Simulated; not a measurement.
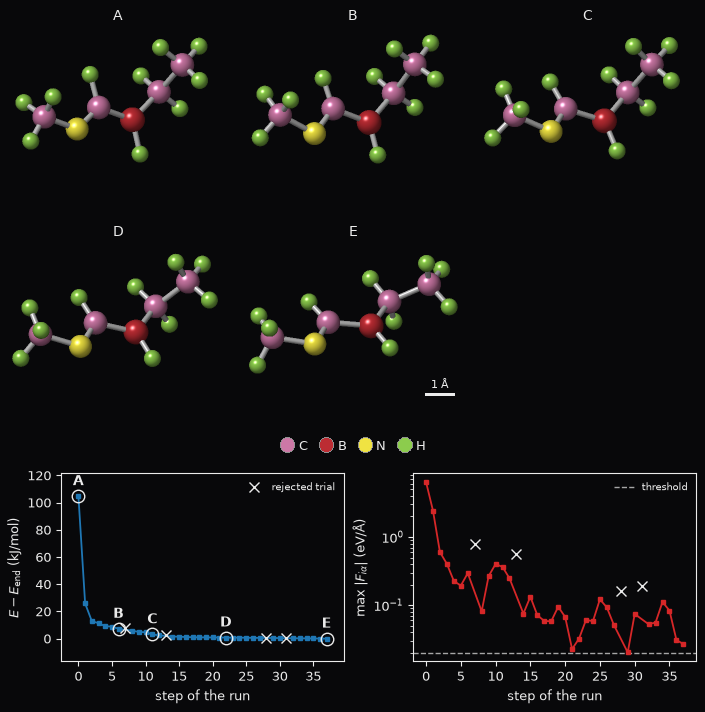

Frames of a relaxation of C4H10BN, marked on the history of the run. A ball-and-stick model, seen at a tilt.

The run prepares the start of a later molecular dynamics calculation, from a guessed geometry.

Level of theory: RKS PBE/STO-3G. Settings: no spin polarisation; force threshold 0.02 eV/Å; at most 40 steps.

> Describe the path.

The relaxation stopped without meeting its thresholds, so the last structure isn't shown to be converged. After 33 accepted moves (37 points after the start) the energy has fallen by 104.7 kJ/mol. Largest force component: 6.4 eV/Å at the start, 0.027 eV/Å at the end. The line search rejected the trial steps at points 7, 13, 28, 31 of the run, counted from 0. The largest move after the best rigid fit is that of an H atom, 1.47 Å. By element the largest moves are H 1.47 Å, B 0.62 Å, C 0.57 Å, N 0.41 Å. Among the contacts that change: C–N 1.436 → 1.534 Å, C–N 1.260 → 1.347 Å, C–H 1.200 → 1.121 Å, C–H 1.037 → 1.106 Å. Among the angles between lasting bonds that change: C–N–C 125.2° → 112.7°, B–C–N 126.1° → 118.3°, C–C–H 105.4° → 110.8°. Among other motions, groups turn about B–C by about 70°, C–N by about 60°. Cost: 78 s on 1 thread of Intel(R) Xeon(R) 6975P-C (Granite Rapids) (shared host), peak memory 0.15 GiB. From step 0 to 6: an H atom moves most (0.36 Å), energy −97.5 kJ/mol. From step 6 to 11: H atoms move most (0.42 Å), energy −4.08 kJ/mol. From step 11 to 22: an H atom moves most (0.53 Å), energy −2.34 kJ/mol. From step 22 to 37: an H atom moves most (0.57 Å), energy −0.80 kJ/mol.

| step | E − E(0), kJ/mol | largest force component, eV/Å | note |
| --- | --- | --- | --- |
| 0 | 0.00 | 6.4142 |  |
| 1 | -78.85 | 2.4393 |  |
| 2 | -91.86 | 0.6008 |  |
| 3 | -93.34 | 0.4041 |  |
| 4 | -95.61 | 0.2271 |  |
| 5 | -95.85 | 0.1939 |  |
| 6 | -97.52 | 0.2948 |  |
| 7 | -96.79 | 0.7862 | rejected |
| 8 | -98.83 | 0.0814 |  |
| 9 | -99.80 | 0.2672 |  |
| 10 | -100.02 | 0.4017 |  |
| 11 | -101.60 | 0.3650 |  |
| 13 | -101.70 | 0.5654 | rejected |
| 14 | -103.19 | 0.0755 |  |
| 16 | -103.55 | 0.0716 |  |
| 17 | -103.66 | 0.0588 |  |
| 19 | -103.80 | 0.0950 |  |
| 20 | -103.84 | 0.0674 |  |
| 21 | -103.90 | 0.0228 |  |
| 23 | -103.98 | 0.0609 |  |
| 24 | -104.01 | 0.0585 |  |
| 26 | -104.13 | 0.0927 |  |
| 27 | -104.18 | 0.0516 |  |
| 28 | -104.17 | 0.1594 | rejected |
| 30 | -104.31 | 0.0745 |  |
| 31 | -104.13 | 0.1900 | rejected |
| 33 | -104.49 | 0.0558 |  |
| 34 | -104.52 | 0.1117 |  |
| 36 | -104.67 | 0.0310 |  |
| 37 | -104.74 | 0.0269 |  |

Limits of the set-up: STO-3G is a minimal basis, so the numbers are rough.
